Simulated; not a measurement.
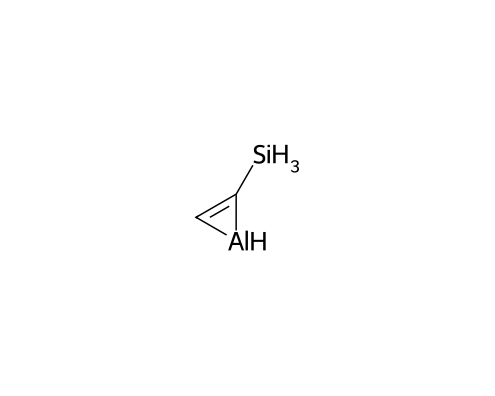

The picture comes from a calculation with the program.

A structural formula.

### Give its SMILES.

[SiH3][C]1=[CH][AlH]1

### What is the molecular formula?

C2H5AlSi.

### An optimisation with PBE0-D4/def2-TZVP gave a structure of which point group?

Cs.

The PBE0-D4/def2-TZVP relaxation behind this (9 atoms in its input) took 88 s on 2 threads of Intel Xeon Platinum 8259CL. The host was shared with other jobs. The program was a development build.
